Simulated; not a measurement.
Input file:

```
crystal:
  periodic: [false, false, false]
  atoms:
    - {symbol: Ga, position_ang: [-0.494874, -0.402208, -0.422543]}
    - {symbol: Cl, position_ang: [1.389218, 1.301516, -1.524130]}
    - {symbol: Cl, position_ang: [-0.282893, -2.018444, -1.817220]}
    - {symbol: Cl, position_ang: [-2.006013, 1.034783, -1.038557]}
    - {symbol: H, position_ang: [0.315393, 1.937714, -1.848534]}
    - {symbol: C, position_ang: [0.178260, -0.451989, 1.401316]}
    - {symbol: H, position_ang: [1.162077, -0.921275, 1.423634]}
    - {symbol: H, position_ang: [0.241648, 0.558371, 1.804889]}
    - {symbol: H, position_ang: [-0.502815, -1.038469, 2.021044]}
basis:
  gaussian: {orbitals: def2-TZVPP}
hamiltonian: {xc: pbe0, dispersion: d4}
output: {orbitals: {seedname: orbitals}}
```

Run with:

```sh
dft run in.yaml --threads 8 --pin off --events-out ev --progress --plain --max-ram 19148MiB
```

The product side of a reaction path; geometry: PBE0-D4/def2-TZVP.

Computed with RKS PBE0-D4/def2-TZVPP.

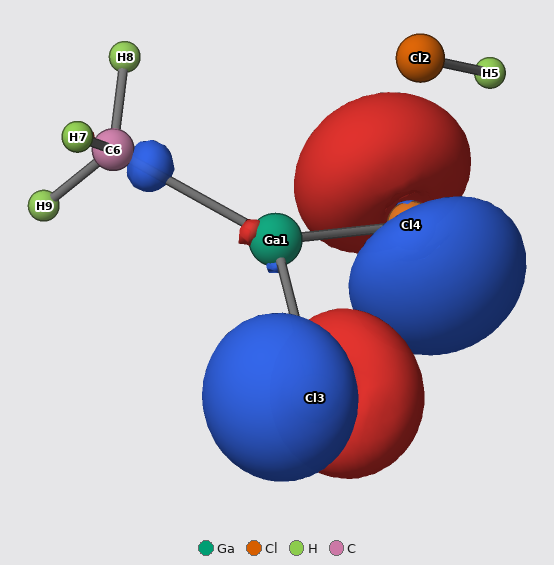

CH$_{3}$Cl$_{2}$Ga···HCl. The HOMO−1 at ±0.15 Å⁻³ᐟ² (red and blue are the two phases), seen across its widest extent.

> Where does this orbital lie, and at what energy?

By Hirshfeld shares it lies mainly on Cl4 (about 55 %) and Cl3 (about 35 %); largely a combination of lone pairs on Cl4 and Cl3. Its energy is −8.76 eV.

A run of the PBE0-D4/def2-TZVPP calculation behind this (9 atoms in its input) took 2.6 s (wall time) on 8 threads of Arm Neoverse V2. The host was shared, and the program was a development build.
